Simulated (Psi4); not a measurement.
# C2H4Cl2 (1,1-dichloroethane) at 6 levels

We compute a comparison of 6 runs (HF/STO-3G, HF/3-21G, DSD-PBEP86/cc-pVDZ, HSE06/cc-pVDZ, TPSSh/cc-pVDZ, wB97X-V/cc-pVDZ) of C2H4Cl2 (1,1-dichloroethane). 

Program for the calculation: Psi4 1.11.

1 further run of the same task is left out (set aside as unsound or not needed).

### Step 1. The molecule

The species is C2H4Cl2 (8 atoms), meant as a singlet with charge 0. SMILES: `CC(Cl)Cl`. The C1–H7 distance was set to 1.419 Å, away from the relaxed value.

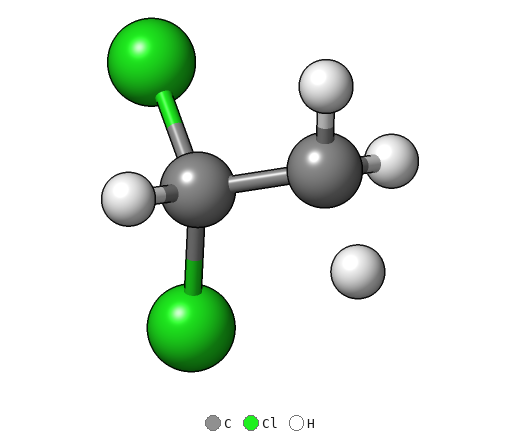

The structure, seen from a chosen angle (carbon grey, chlorine green, hydrogen white).

### Step 2. The energy at HF/STO-3G (run 1)

c2h4cl2.in reads:

```
memory 2200 MB

molecule geom {
  C     -0.061233     0.743594    -0.172487
  C     -0.460183    -0.699946    -0.038607
  Cl     0.833547    -1.770216    -0.621337
  Cl    -1.971793    -1.022236    -0.916077
  H      0.115317     0.993274    -1.218817
  H     -0.857313     1.381314     0.215623
  H      1.127130     0.979860     0.565730
  H     -0.645233    -0.987316     0.993393
  symmetry c1
  no_reorient
  no_com
}

set globals {
  puream true
  e_convergence 1e-09
  d_convergence 1e-08
  scf_type pk
}

result, w = energy("hf/STO-3G", return_wfn=True)
oeprop(w, "MULLIKEN_CHARGES", "LOWDIN_CHARGES", "QUADRUPOLE")
print_variables()
```

Command:

```
$ psi4 -i c2h4cl2.in -o c2h4cl2.out -n 1
```

c2h4cl2.out:

```text
[...]
  Running in c1 symmetry.
[...]
  Nuclear repulsion =  208.578581103284506
[...]
  Multiplicity = 1
[...]
  Nalpha       = 25
  Nbeta        = 25
[...]
    Number of basis functions: 32
[...]
   @RHF iter   1:  -986.11717692312698   -2.11976e+00   1.21527e-02 DIIS/ADIIS
[...]
   @RHF iter   9:  -986.23698701358194   -4.54747e-12   9.23964e-09 DIIS
[...]
    Orbital Energies [Eh]
    ---------------------
    Doubly Occupied:
       1A   -103.716796     2A   -103.714825     3A    -11.200519
       4A    -11.099320     5A    -10.399354     6A    -10.397352
       7A     -7.843601     8A     -7.841616     9A     -7.837761
      10A     -7.837659    11A     -7.835745    12A     -7.835677
      13A     -1.152996    14A     -1.017284    15A     -0.952097
      16A     -0.791312    17A     -0.631336    18A     -0.568436
      19A     -0.565822    20A     -0.509087    21A     -0.453859
      22A     -0.414053    23A     -0.408184    24A     -0.392658
      25A     -0.390649
[...]
  @RHF Final Energy:  -986.23698701358194
   => Energetics <=
    Nuclear Repulsion Energy =            208.5785811032845061
    One-Electron Energy =               -1778.0151365680419531
    Two-Electron Energy =                 583.1995684511755371
    Total Energy =                       -986.2369870135819383
[...]
 Multipole Moments:
 ------------------------------------------------------------------------------------
     Multipole            Electronic (a.u.)      Nuclear  (a.u.)        Total (a.u.)
 ------------------------------------------------------------------------------------
 L = 1.  Multiply by 2.5417464519 to convert [e a0] to [Debye]
 Dipole X            :         43.0980947          -42.9700610            0.1280337
 Dipole Y            :         85.5096167          -84.7403537            0.7692630
 Dipole Z            :         51.3885581          -50.7328593            0.6556988
 Magnitude           :                                                    1.0188714
 L = 2.  Multiply by 1.3450342976 to convert [e a0^2] to [Debye ang]
 Quadrupole XX       :       -321.1569065          291.5245862          -29.6323203
 Quadrupole XY       :        -41.0658143           41.1121636            0.0463494
[...]
  Mulliken Charges: (a.u.)
   Center  Symbol    Alpha    Beta     Spin     Total
       1     C     3.05940  3.05940  0.00000 -0.11880
       2     C     2.98393  2.98393  0.00000  0.03214
       3    CL     8.56467  8.56467  0.00000 -0.12934
       4    CL     8.56472  8.56472  0.00000 -0.12945
       5     H     0.45625  0.45625  0.00000  0.08750
       6     H     0.45846  0.45846  0.00000  0.08308
       7     H     0.47537  0.47537  0.00000  0.04926
       8     H     0.43720  0.43720  0.00000  0.12560
   Total alpha = 25.00000, Total beta = 25.00000, Total charge =  0.00000
[...]
```

Wall time 3.9 s (1 thread of AMD EPYC 7R43 (Zen 3), shared host); peak memory 0.18 GiB.

### Step 3. The energy at HF/3-21G (run 2)

input.json reads:

```json
{
  "schema_name": "qcschema_input",
  "schema_version": 1,
  "molecule": {
    "schema_name": "qcschema_molecule",
    "schema_version": 2,
    "symbols": ["C", "C", "Cl", "Cl", "H", "H", "H", "H"],
    "geometry": [-0.1157136, 1.40518901, -0.32595319, -0.86961984, -1.32270624, -0.07295666, 1.57517554, -3.34522342, -1.17415676, -3.72614874, -1.93174607, -1.73113464, 0.21791755, 1.87701583, -2.30323033, -1.62008677, 2.61030515, 0.40746842, 2.12996701, 1.85166704, 1.06907476, -1.21931366, -1.86575684, 1.8772407],
    "molecular_charge": 0,
    "molecular_multiplicity": 1,
    "fix_symmetry": "c1",
    "fix_com": true,
    "fix_orientation": true
  },
  "driver": "energy",
  "model": {
    "method": "scf",
    "basis": "3-21G"
  },
  "keywords": {
    "puream": true,
    "e_convergence": 1e-09,
    "d_convergence": 1e-08,
    "scf_type": "pk",
    "scf_properties": ["MAYER_INDICES", "LOWDIN_CHARGES", "QUADRUPOLE"]
  }
}
```

Command:

```
$ psi4 --qcschema input.json -n 1 --memory 2200MB
```

stdout:

```text
[...]
  Running in c1 symmetry.
[...]
  Nuclear repulsion =  208.578581348820990
[...]
  Multiplicity = 1
[...]
  Nalpha       = 25
  Nbeta        = 25
[...]
    Number of basis functions: 52
[...]
   @RHF iter   1:  -992.10930491103784   -3.86887e-01   5.66183e-03 DIIS/ADIIS
[...]
   @RHF iter  11:  -992.17115912465124    6.82121e-13   3.48209e-09 DIIS
[...]
    Orbital Energies [Eh]
    ---------------------
    Doubly Occupied:
       1A   -104.116246     2A   -104.112826     3A    -11.325585
       4A    -11.233239     5A    -10.512143     6A    -10.508690
       7A     -7.975928     8A     -7.972574     9A     -7.971261
      10A     -7.971156    11A     -7.967871    12A     -7.967805
      13A     -1.224532    14A     -1.102670    15A     -1.008086
      16A     -0.839634    17A     -0.677473    18A     -0.618496
      19A     -0.610386    20A     -0.552246    21A     -0.501666
      22A     -0.469088    23A     -0.461846    24A     -0.448922
      25A     -0.443479
[...]
  @RHF Final Energy:  -992.17115912465124
   => Energetics <=
    Nuclear Repulsion Energy =            208.5785813488209897
    One-Electron Energy =               -1784.3117879455087404
    Two-Electron Energy =                 583.5620474720365110
    Total Energy =                       -992.1711591246512398
[...]
 Multipole Moments:
 ------------------------------------------------------------------------------------
     Multipole            Electronic (a.u.)      Nuclear  (a.u.)        Total (a.u.)
 ------------------------------------------------------------------------------------
 L = 1.  Multiply by 2.5417464519 to convert [e a0] to [Debye]
 Dipole X            :         43.0474082          -42.9700609            0.0773473
 Dipole Y            :         85.5248825          -84.7403535            0.7845290
 Dipole Z            :         51.3687480          -50.7328593            0.6358886
 Magnitude           :                                                    1.0128290
 L = 2.  Multiply by 1.3450342976 to convert [e a0^2] to [Debye ang]
 Quadrupole XX       :       -323.5366932          291.5245853          -32.0121079
 Quadrupole XY       :        -41.2140215           41.1121633           -0.1018581
[...]
```

The result, in JSON:

```text
{
 "driver": "energy",
 "model": {
  "method": "scf",
  "basis": "3-21G"
 },
 "success": true,
 "return_result": -992.1711591246512,
 "properties": {
  "calcinfo_nbasis": 52,
  "calcinfo_nmo": 52,
  "calcinfo_nalpha": 25,
  "calcinfo_nbeta": 25,
  "calcinfo_natom": 8,
  "nuclear_repulsion_energy": 208.578581348821,
  "return_energy": -992.1711591246512,
  "scf_one_electron_energy": -1784.3117879455087,
  "scf_two_electron_energy": 583.5620474720365,
  "scf_dipole_moment": [0.07734728920976863, 0.7845289929295944, 0.6358886054277377],
  "scf_total_energy": -992.1711591246512,
  "scf_iterations": 11
 }
}
```

Run time: 3.9 s. Hardware: 1 thread of AMD EPYC 7R43 (Zen 3), shared host; peak memory 0.18 GiB.

### Step 4. The energy at DSD-PBEP86/cc-pVDZ (density fitting for correlation) (run 3)

run.py reads:

```python
import psi4

psi4.set_memory('2200 MB')
psi4.set_num_threads(1)
psi4.set_output_file('c2h4cl2.out', False)

m = psi4.geometry("""
0 1
C     -0.061233     0.743594    -0.172487
C     -0.460183    -0.699946    -0.038607
Cl     0.833547    -1.770216    -0.621337
Cl    -1.971793    -1.022236    -0.916077
H      0.115317     0.993274    -1.218817
H     -0.857313     1.381314     0.215623
H      1.127130     0.979860     0.565730
H     -0.645233    -0.987316     0.993393
symmetry c1
""")

psi4.set_options({
    'basis': 'cc-pVDZ',
    'puream': True,
    'e_convergence': 1e-09,
    'd_convergence': 1e-08,
    'scf_type': 'pk',
    'dft_radial_points': 99,
    'dft_spherical_points': 590,
    'num_frozen_docc': 12,
})

energy_value, wavefunction = psi4.energy("dsd-pbep86", return_wfn=True)
print('E =', round(energy_value, 9))
```

Command:

```
$ python run.py
```

c2h4cl2.out:

```text
[...]
  Running in c1 symmetry.
[...]
  Nuclear repulsion =  208.578581103284478
[...]
  Multiplicity = 1
[...]
  Nalpha       = 25
  Nbeta        = 25
[...]
    Number of basis functions: 84
[...]
   @RKS iter   1:  -997.76684438062694   -2.74578e-01   3.91417e-03 ADIIS/DIIS
[...]
   @RKS iter  11:  -997.83608323528256   -1.70530e-12   3.05110e-09 DIIS
[...]
    Orbital Energies [Eh]
    ---------------------
    Doubly Occupied:
       1A   -103.686784     2A   -103.682986     3A    -10.998181
       4A    -10.916501     5A    -10.188097     6A    -10.184341
       7A     -7.753754     8A     -7.750024     9A     -7.747893
      10A     -7.747777    11A     -7.744134    12A     -7.744020
      13A     -1.108931    14A     -1.005265    15A     -0.915039
      16A     -0.759549    17A     -0.610689    18A     -0.566713
      19A     -0.551740    20A     -0.501341    21A     -0.457239
      22A     -0.423081    23A     -0.416087    24A     -0.399066
      25A     -0.394525
[...]
  @RKS Final Energy:  -997.83608323528256
   => Energetics <=
    Nuclear Repulsion Energy =            208.5785811032844776
    One-Electron Energy =               -1790.4665939381143289
    Two-Electron Energy =                 603.5690450831084490
    DFT Exchange-Correlation Energy =     -19.5171154835611631
    Empirical Dispersion Energy =           0.0000000000000000
    VV10 Nonlocal Energy =                  0.0000000000000000
    Total Energy =                       -997.8360832352825582
[...]
 Multipole Moments:
 ------------------------------------------------------------------------------------
     Multipole            Electronic (a.u.)      Nuclear  (a.u.)        Total (a.u.)
 ------------------------------------------------------------------------------------
 L = 1.  Multiply by 2.5417464519 to convert [e a0] to [Debye]
 Dipole X            :         -1.6663622            1.7055116            0.0391494
 Dipole Y            :         -5.9979869            6.6311676            0.6331807
 Dipole Z            :         -2.5182666            3.0202897            0.5020231
 Magnitude           :                                                    0.8089980
[...]
```

Standard output:

```text
E = -998.135282675
```

It took 20 s on 1 thread of AMD EPYC 7R43 (Zen 3), shared host; peak memory 1.4 GiB.

Runs 4 to 5 aren't shown in full; the table further down has their settings and results.

### Step 5. A single-point energy at wB97X-V/cc-pVDZ (run 6)

job.py reads:

```python
import psi4

psi4.set_memory('2200 MB')
psi4.set_num_threads(1)
psi4.core.set_output_file('c2h4cl2.out', False)

molecule = psi4.geometry("""
C     -0.11571360     1.40518901    -0.32595319
C     -0.86961984    -1.32270624    -0.07295666
Cl     1.57517554    -3.34522342    -1.17415676
Cl    -3.72614874    -1.93174607    -1.73113464
H      0.21791755     1.87701583    -2.30323033
H     -1.62008677     2.61030515     0.40746842
H      2.12996701     1.85166704     1.06907476
H     -1.21931366    -1.86575684     1.87724070
units bohr
symmetry c1
no_reorient
no_com
""")

psi4.set_options({
    'basis': 'cc-pVDZ',
    'puream': True,
    'e_convergence': 1e-09,
    'd_convergence': 1e-08,
    'scf_type': 'pk',
    'dft_radial_points': 99,
    'dft_spherical_points': 590,
})

energy_value, wavefunction = psi4.energy("wb97x-v", return_wfn=True)
print(f'total energy {energy_value:.8f} hartree = {energy_value * 27.211386:.5f} eV')
```

Command:

```
$ python job.py
```

c2h4cl2.out:

```text
[...]
  Running in c1 symmetry.
[...]
  Nuclear repulsion =  208.578581348820990
[...]
  Multiplicity = 1
[...]
  Nalpha       = 25
  Nbeta        = 25
[...]
    Number of basis functions: 84
[...]
   @RKS iter   1:  -998.75941917199759   -2.75254e-01   4.34090e-03 DIIS/ADIIS
[...]
   @RKS iter  11:  -998.83874398618696   -5.45697e-12   5.31353e-09 DIIS
[...]
    Orbital Energies [Eh]
    ---------------------
    Doubly Occupied:
       1A   -101.534469     2A   -101.530873     3A    -10.409977
       4A    -10.331783     5A     -9.564202     6A     -9.560646
       7A     -7.320027     8A     -7.316505     9A     -7.309319
      10A     -7.309114    11A     -7.305754    12A     -7.305529
      13A     -1.048149    14A     -0.952497    15A     -0.871914
      16A     -0.735947    17A     -0.608193    18A     -0.572154
      19A     -0.552674    20A     -0.503760    21A     -0.468614
      22A     -0.431157    23A     -0.423775    24A     -0.406715
      25A     -0.402754
[...]
  @RKS Final Energy:  -998.83874398618696
   => Energetics <=
    Nuclear Repulsion Energy =            208.5785813488209897
    One-Electron Energy =               -1790.6768251750449963
    Two-Electron Energy =                 634.1005266745440849
    DFT Exchange-Correlation Energy =     -51.0423955154588000
    Empirical Dispersion Energy =           0.0000000000000000
    VV10 Nonlocal Energy =                  0.2013686809517689
    Total Energy =                       -998.8387439861869552
[...]
 Multipole Moments:
 ------------------------------------------------------------------------------------
     Multipole            Electronic (a.u.)      Nuclear  (a.u.)        Total (a.u.)
 ------------------------------------------------------------------------------------
 L = 1.  Multiply by 2.5417464519 to convert [e a0] to [Debye]
 Dipole X            :         43.0146363          -42.9700609            0.0445754
 Dipole Y            :         85.3416737          -84.7403535            0.6013201
 Dipole Z            :         51.2097160          -50.7328593            0.4768566
 Magnitude           :                                                    0.7687425
[...]
```

Standard output:

```text
total energy -998.83874399 hartree = -27179.78661 eV
```

Run time: 2.7 min. Hardware: 1 thread of AMD EPYC 7R43 (Zen 3), shared host; peak memory 1.5 GiB.

### Step 6. The series

```
run                                                 level  frozen core orbitals  fitting correlation  energy (Eh)  dipole moment (D)  HOMO energy (eV)  LUMO energy (eV)  wall time
  1                                             HF/STO-3G                     0                    –  -986.236987               2.59            -10.63              8.46      3.9 s
  2                                              HF/3-21G                     0                    –  -992.171159               2.57            -12.07              4.33      3.9 s
  3  DSD-PBEP86/cc-pVDZ (density fitting for correlation)                    12      density fitting  -998.135283                  –            -10.74              2.68       20 s
  4                                         HSE06/cc-pVDZ                     0                    –  -998.641844               1.93             -8.11             -0.08       60 s
  5                                         TPSSh/cc-pVDZ                     0                    –  -999.035737               1.91             -7.78             -0.22       69 s
  6                                       wB97X-V/cc-pVDZ                     0                    –  -998.838744               1.95            -10.96              2.66    2.7 min
```

### Step 7. Results

| quantity | value |
| --- | --- |
| run 6: total energy | -998.83874 Eh |
| run 6: dipole moment | 1.95 D |
| run 6: HOMO energy | -10.96 eV |
| run 6: LUMO energy | 2.66 eV |
| run 6: HOMO–LUMO gap | 13.62 eV |

Over runs 1, 2, 4, 5, 6 the dipole moment (its size) runs from 1.91 D (TPSSh/cc-pVDZ) to 2.59 D (HF/STO-3G). The two ends differ in method and basis. The HOMO–LUMO gap runs from 7.56 eV (TPSSh/cc-pVDZ) to 19.09 eV (HF/STO-3G). Totals of different functionals can't be ranked against each other. In run 1 the basis is minimal, so the values are rough. All runs together took 5.3 min, the longest 2.7 min.
